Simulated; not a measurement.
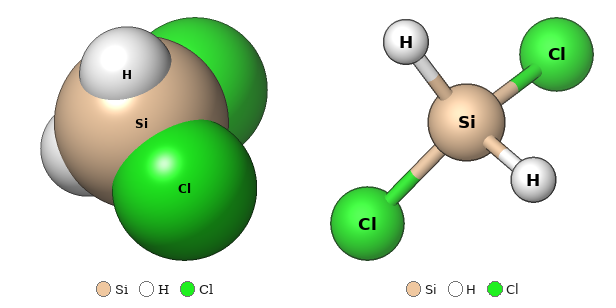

The same structure drawn twice, from different directions.

Computed geometry: PBE0-D4/def2-TZVP optimisation.

Which formula does it have?

Cl2H2Si, 5 atoms: 2 chlorine, 2 hydrogen and 1 silicon.

Count the bonded pairs by element.

2 Si–H, 2 Cl–Si. Sticks follow a distance rule.

Give the symmetry (Schoenflies symbol).

C2v.

How many sets of symmetry-equivalent atoms are there?

3: 1 Si, 2 H, 2 Cl.

The parts below concern this one geometry. Atoms keep their numbers from picture to picture.

## Vibrations

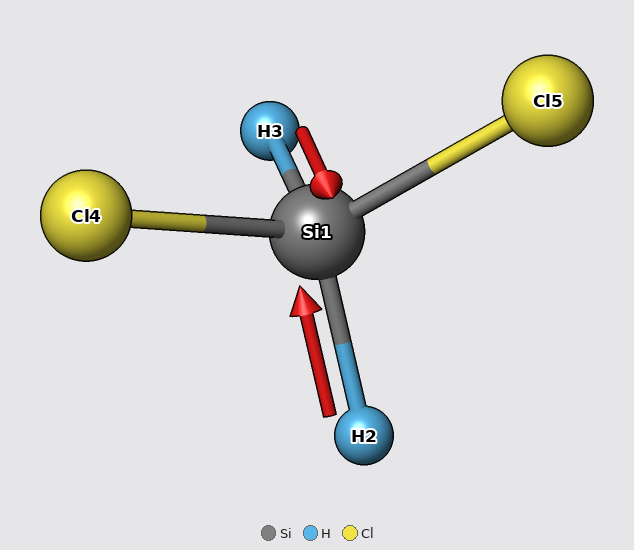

The arrows show one normal mode. Harmonic vibrations computed with RKS PBE0-D4/def2-TZVP at a stationary point of the same level.

What kind of motion is it?

Mostly in-phase stretching of 2 Si–H bonds.

At what wavenumber does it lie?

2269 cm⁻¹; it is mode 8 of 9 counted from the lowest.

## Electronic properties

Properties computed with RKS PBE0-D4/def2-TZVPP.

Computed properties:

- HOMO energy (Kohn–Sham orbital): −9.10 eV
- LUMO energy (Kohn–Sham orbital): 0.05 eV
- HOMO–LUMO gap: 9.15 eV

## Charges

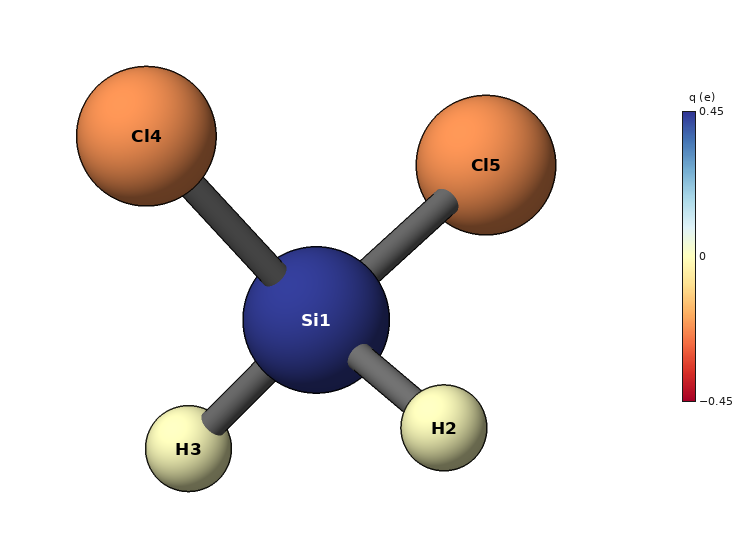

Atoms are coloured by their Mulliken charges. Properties computed with RKS PBE0-D4/def2-TZVP.

Give the Mulliken charges atom by atom.

```tsv
atom	value (e)
Si1	0.44
H2	0.00
H3	0.00
Cl4	−0.22
Cl5	−0.22
```

Mulliken values depend strongly on the basis set and can even reverse the polarity of a bond.

Wall-clock times with 5 atoms in the input: PBE0-D4/def2-TZVPP, 1.2 s; PBE0-D4/def2-TZVP relaxation, 4.5 s; PBE0-D4/def2-TZVP vibrational analysis, 19 s. They ran on 4 threads (processor not recorded). The times give a sense of scale, and aren't a controlled comparison. The program was a development build.
